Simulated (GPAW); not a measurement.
# Eigenchannels: Bi chain with an N atom on top of one atom

The transmission of a Bi chain with an N atom on top of one atom is taken apart here into eigenchannels, independent ways through the junction (PBE in GPAW, DZP basis). They are numbered by size at each energy, so that one number can stand for different waves at different energies. The atoms stand where they were built, without relaxation. Spin–orbit coupling is left out, which changes the bands of Bi strongly. Both spins are treated alike.

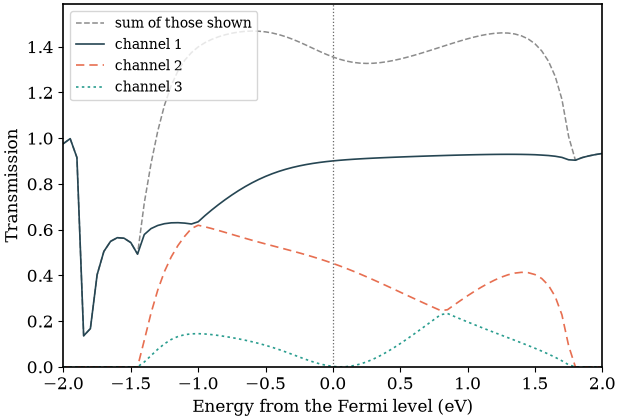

At the Fermi level channel 1, channel 2 and channel 3 pass 0.90, 0.45 and 0.00 of an electron wave for each spin; at low temperature one of them carries about 65 % of the current. In this window channel 2 passes more than a tenth only between −1.40 and 1.70 eV. The leads are straight, evenly spaced chains, which a free chain of such atoms needn't be.

Values given without a source come from calculations.

The run (GPAW, transmission, PBE, LCAO, Bi9N, 10 atoms, k-mesh 1×1×3, basis dzp, transverse mesh 1×1) took 40 s on 2 threads of Arm Neoverse V1, shared host.
